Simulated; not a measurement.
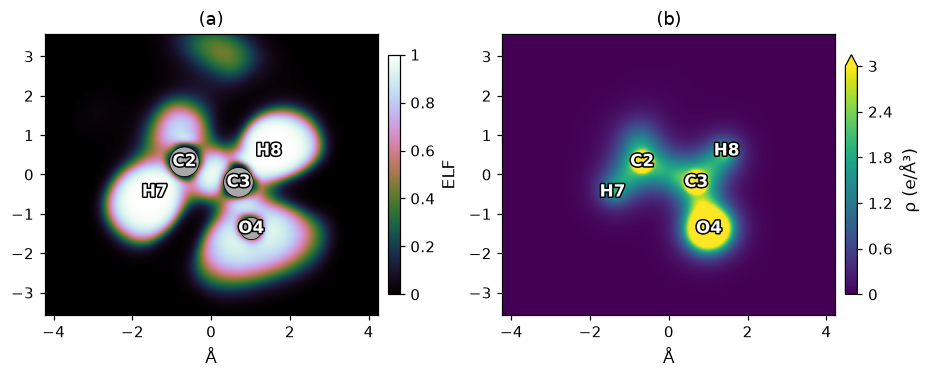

C2H4BO (charge −1). (a) ELF; (b) electron density on the plane of atoms O4, C3 and H8. Grey discs cover the atomic cores in the ELF map.

Geometry: PBE0-D4/def2-TZVPD; the highest occupied orbital lies above zero, a sign that basis and functional describe the outermost electron poorly.

All numbers below come from RKS PBE0-D4/def2-TZVPPD.

Input file:

```
crystal:
  periodic: [false, false, false]
  atoms:
    - {symbol: B, position_ang: [-0.499145, 1.113023, -0.377080]}
    - {symbol: C, position_ang: [0.193812, 0.117140, 0.673234]}
    - {symbol: C, position_ang: [0.472383, -1.175818, 0.024833]}
    - {symbol: O, position_ang: [1.566467, -1.693168, -0.104324]}
    - {symbol: H, position_ang: [-0.733377, 0.008459, 1.276880]}
    - {symbol: H, position_ang: [-0.339501, 2.236579, 0.101604]}
    - {symbol: H, position_ang: [1.031220, 0.450307, 1.302807]}
    - {symbol: H, position_ang: [-0.427253, -1.645488, -0.426507]}
basis:
  gaussian: {orbitals: "def2-TZVPPD.json"}
total_charge: -1
hamiltonian: {xc: pbe0, dispersion: d4}
output: {orbitals: {seedname: orbitals}}
```

Run with:

```sh
dft run in.yaml --threads 2 --pin off --events-out ev --progress --plain --max-ram 4352MiB
```

**Read the bonding off the picture.**

The plane passes through C, O and H nuclei. C–O (1.22 Å): ρ at the midpoint is about 3.3 e/Å³; the ELF peaks at about 0.85 between the atoms (a multiple bond). C–C (1.47 Å): ρ at the midpoint is about 1.9 e/Å³; the ELF peaks at about 0.95 between the atoms; a covalent bond. C–H (1.10 Å): ρ at the midpoint is about 1.9 e/Å³; the ELF climbs to about 1 towards the hydrogen, as it does in any bond to H; an ordinary covalent bond to hydrogen. The ELF also peaks beside O4, away from the bonds: lone-pair regions.

Time and hardware: the PBE0-D4/def2-TZVPPD run behind this (8 atoms in its input) needed 3.3 s of wall time on 2 threads of Arm Neoverse V1. The host was shared, so the time is rough. The program was a development build.
